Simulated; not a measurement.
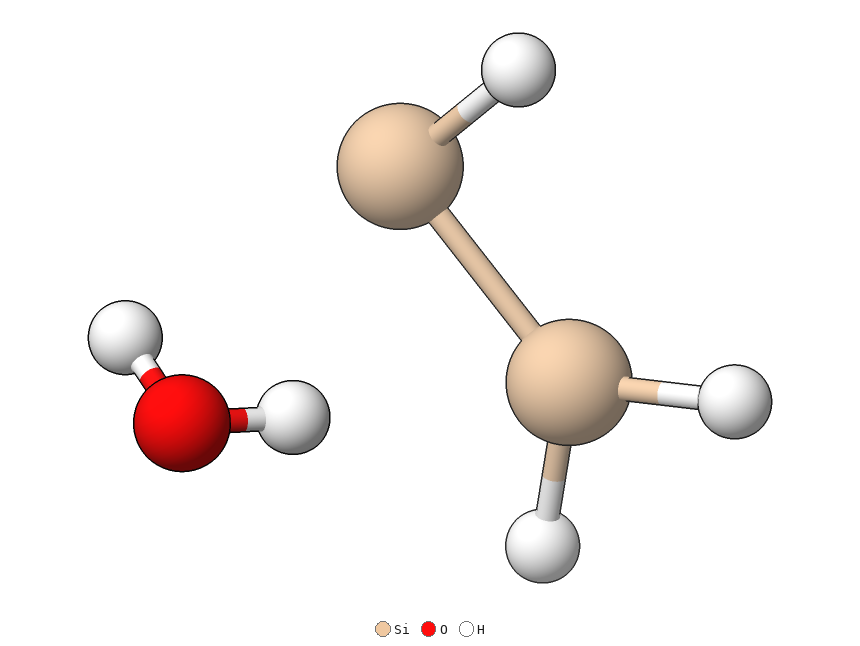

Charge −1, singlet. The geometry was computed by an optimisation with PBE0-D4/def2-TZVPD. No frequency run is at hand to confirm it as a minimum.

**Which formula does it have?**

H₅OSi₂⁻, 8 atoms: 5 hydrogen, 1 oxygen and 2 silicon. Judged by distances it falls into 2 fragments: Si2H3, H2O.

**Give the symmetry (Schoenflies symbol).**

C1.

**How many atoms are distinct by symmetry?**

8: 1 Si, 1 O, 1 Si, 1 H, 1 H, 1 H, 1 H, 1 H.

**How many bonds of each kind are drawn?**

3 Si–H, 2 O–H, 1 Si–Si. Sticks follow a distance rule.

The PBE0-D4/def2-TZVPD run behind this (8 atoms in its input) took 99 s on 2 threads of Arm Neoverse V1. The host was shared, so the time is rough. The program was a development build.
